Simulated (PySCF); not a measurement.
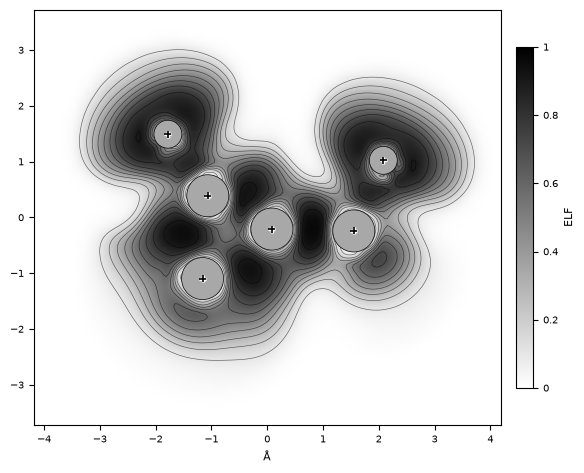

The ELF on a plane through atoms (crosses mark nuclei in the plane; grey discs cover the cores).

Method: PBE0/def2-SVPD, SCF density, gas phase (PySCF).

Candidates:
A. C₄H₄F₂ (SMILES FCC1=C(F)C1)
B. C₈H₈Si (SMILES C#C[SiH2]c1ccccc1)
C. C₃H₂BrNSe (SMILES Brc1cn[se]c1)

Question: Which system is this?

Answer: Candidate A: C₄H₄F₂ on the plane of atoms C3, C4 and F5, which holds F and C. C–C (1.30 Å): the ELF peaks at about 0.85 between the atoms: a multiple bond. C–F (1.31 Å): the ELF peaks at about 0.85 between the atoms: a shared but strongly polarised pair.

Time and hardware: 3 timed runs behind this (TDDFT PBE0/def2-SVPD; inputs of 8 to 17 atoms) took 48 s to 2.6 min of wall time each, on one thread of Intel Xeon at 2.5 GHz. The hosts were shared with other jobs, which can slow a run.
